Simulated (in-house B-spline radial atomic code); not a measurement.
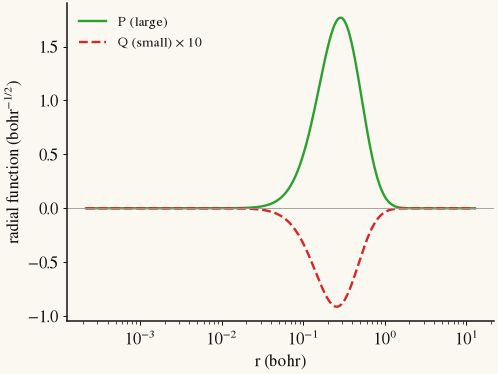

System: the U⁷⁺ ion, configuration [Xe] 4f13 5d10 6s2 6p5 7d1 (open shells shared over both j by 2j + 1). All numbers are computed, not measured: Dirac-Hartree-Fock, average of configuration, Fermi nucleus, basis-set limit (an in-house B-spline radial code).

```
Z = 92
electrons = 85.0
configuration = [Xe] 4f13 5d10 6s2 6p5 7d1
hamiltonian = dirac
method = hf
spin_polarised = False
nucleus = fermi
rms_radius = 5.8571
mass_number = 238
atomic_mass = 238.050786936
speed_of_light = 137.035999084
```

The plot shows the large and small radial components of one occupied spinor.

### Which spinor (n, l, j) is it?

It is 4f7/2. The spinor has κ = −4: the large component has l = 3 and 0 radial nodes, the small one has l = 4. The small component carries 0.24 % of the norm; ⟨r⟩ = 0.352 bohr and the eigenvalue is −531.8 eV. The nodes of P give n − l − 1 and its extent picks the shell; Q has as many nodes as P for κ < 0 and one more for κ > 0.

Time and hardware: the calculation behind this took 1.7 s of wall time on one thread (processor not recorded).
